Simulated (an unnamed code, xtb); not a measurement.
## Ligand exchange: CH2Br2 + LiCl → CH2BrCl + LiBr

Species: CH2Br2 (dibromomethane) `BrCBr`, singlet; LiCl, singlet; CH2BrCl (bromochloromethane) `ClCBr`, singlet; LiBr, singlet. The partners trade Br for Cl: C–Br and Li–Cl bonds give way to C–Cl and Li–Br.

Shapes, held fixed at every level: PBE0-D4/def2-TZVP. Programs: unnamed code, xtb 6.7.1. The zero-point and thermal change to 298 K, harmonic and unscaled (PBE0-D4/def2-TZVP), is +0.8 kJ/mol.

```csv
level,kind,ΔH(298 K) (kJ/mol),less CCSD(T)/def2-TZVPP,core time (sum over the molecules)
GFN0-xTB,semi-empirical,-29.2,-25.4,–
HF/def2-SVP,Hartree–Fock,-13.3,-9.5,–
PBE-D4/def2-TZVPP,GGA,-4.8,-1.0,11 s
B3LYP-D4/def2-TZVPP,global hybrid,-4.4,-0.6,16 s
r2SCAN0-D4/def2-TZVPP,global hybrid,-9.3,-5.5,24 s
wB97M-V/def2-TZVPP,range-separated hybrid,-7.2,-3.4,46 s
wB97X-V/def2-TZVPP,range-separated hybrid,-7.4,-3.6,33 s
CCSD(T)/def2-SVP,coupled cluster or CI,-16.3,-12.5,10 s
CCSD(T)/def2-TZVPP,coupled cluster or CI,-3.8,0.0,67 s
```

The highest level, CCSD(T)/def2-TZVPP, gives ΔH(298 K) = -3.8 kJ/mol; the levels span -29.2 to -3.8. That is about zero within the method's error. The column of differences is taken from that level and isn't an error. No measured value is set beside it here. Relativity is left out for Br. Outer-core shells of Br, Li are correlated in most correlated rows, in sets that cover them unevenly. Core time is wall time times threads, on shared x86 and Arm servers, and rough.

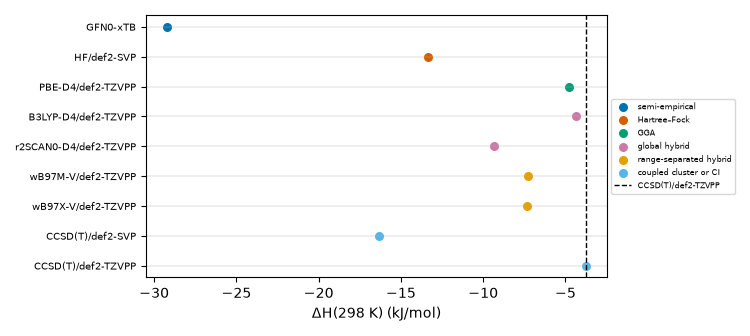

The values of the table, level by level.

Timing: 48 timed runs behind this, on 1 to 4 threads of various AMD EPYC and Arm Neoverse processors (where recorded). Among them: PBE0-D4/def2-TZVP vibrational analysis in the unnamed code (4 runs, 2 to 5 atoms), 4 to 26 s each on 2 to 4 threads. Each time covers all that its run computed. Some hosts were shared with other jobs. The unnamed code was a development build.
